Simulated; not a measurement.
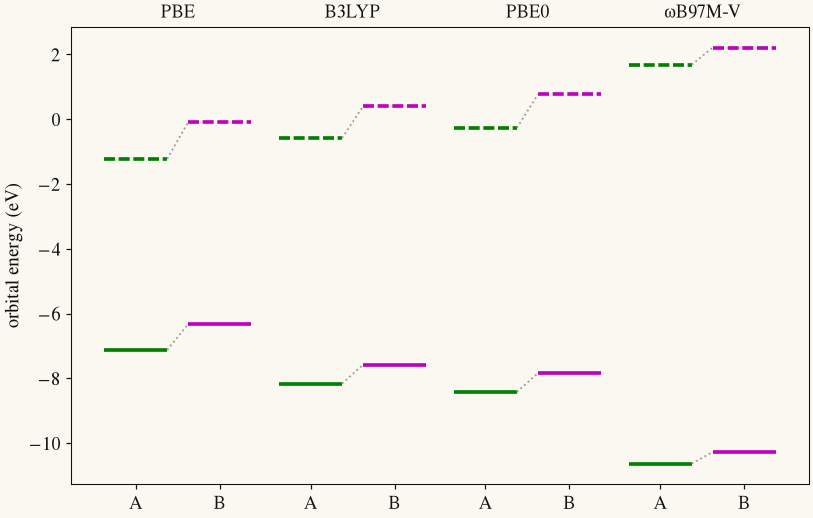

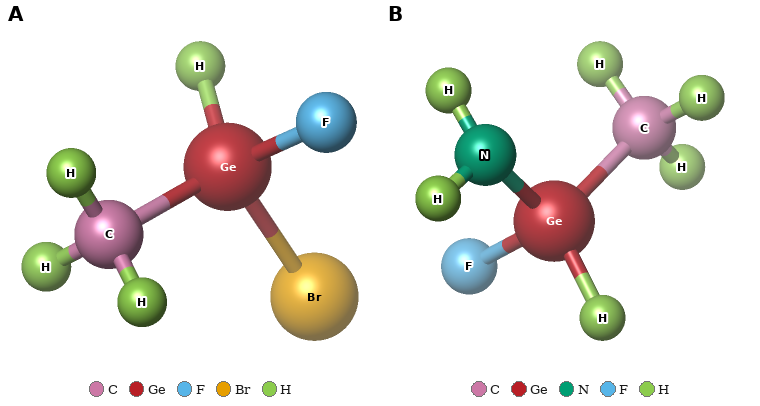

One change: A, CH₄BrFGe (SMILES [CH3][Ge@@H]([F])[Br]), becomes B, CH₆FGeN (SMILES [CH3][Ge@@H]([NH2])[F]). Br on Ge is replaced by NH₂. HOMO (solid) and LUMO (dashed) computed in def2-TZVPP at PBE0-D4/def2-TZVP geometries, both minima by their frequencies, gas phase. Empty levels above zero depend strongly on the basis.

Question: What does the change do to HOMO and LUMO?

Answer: PBE: the HOMO rises by 0.80 eV, the LUMO rises by 1.13 eV, and the separation goes from 5.90 to 6.24 eV. B3LYP: the HOMO rises by 0.58 eV, the LUMO rises by 0.98 eV, and the separation goes from 7.58 to 7.98 eV. PBE0: the HOMO rises by 0.58 eV, the LUMO rises by 1.03 eV, and the separation goes from 8.16 to 8.61 eV. ωB97M-V: the HOMO rises by 0.36 eV, the LUMO rises by 0.53 eV, and the separation goes from 12.31 to 12.49 eV.

Question: Do the functionals agree on the effect?

Answer: They agree on the direction for both levels; the HOMO shift lies between 0.36 and 0.80 eV and the LUMO shift between 0.53 and 1.13 eV, while the separations themselves differ by up to 6.4 eV between functionals.
